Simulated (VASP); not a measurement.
NaF

Input

```
SYSTEM = NaF
PREC = Accurate
ENCUT = 520
EDIFF = 1E-6
ISMEAR = 0
SIGMA = 0.02
LREAL = .FALSE.
LASPH = .TRUE.
NELM = 100
ALGO = Normal
ISIF = 2
LWAVE = .FALSE.
LCHARG = .TRUE.
GGA = PE
IVDW = 12
LVHAR = .TRUE.
```

Run with:

```sh
cat potpaw_PBE.64/Na_pv/POTCAR potpaw_PBE.64/F/POTCAR > POTCAR
mpirun -np 1 vasp_std > vasp.out
```

Below, planes, directions and counts refer to the conventional cell (a = 4.63 Å, b = 4.63 Å, c = 4.63 Å, α = 90.00°, β = 90.00°, γ = 90.00°).

Space group Fm-3m; a generated structure, not necessarily the stable one.

Method: VASP 6.6.1, Kohn-Sham DFT of a periodic cell, PBE with D3(BJ), VASP PAW PBE potentials, recommended.

Q: Predict the valence pseudo-density between the atoms.

A: Na–F (2.31 Å): ρ is about 0.15 e/Å³ halfway.

Q: Does the calculation give a band gap?

A: It is gapped, with a Kohn–Sham gap of 6.3 eV on the k-point mesh (the band edges may lie off the mesh, which would make the gap smaller).

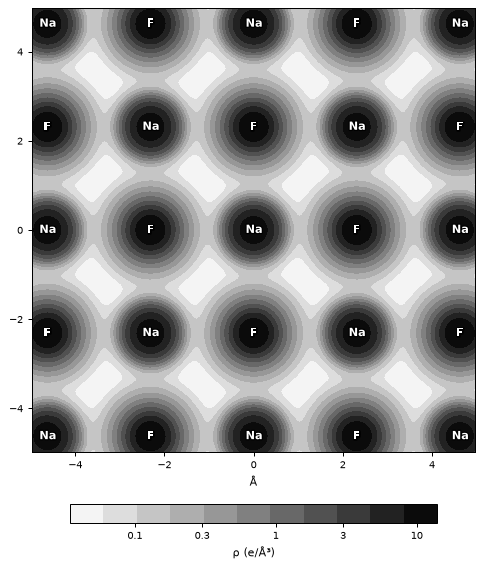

Computed valence pseudo-density on the (100) plane of the conventional cell. 

Time and hardware: the VASP run behind this (2 atoms in its input) took 3.6 s of wall time on one MPI rank of Intel Xeon 6975P-C (Granite Rapids). The host was shared with other jobs, which can slow a run.
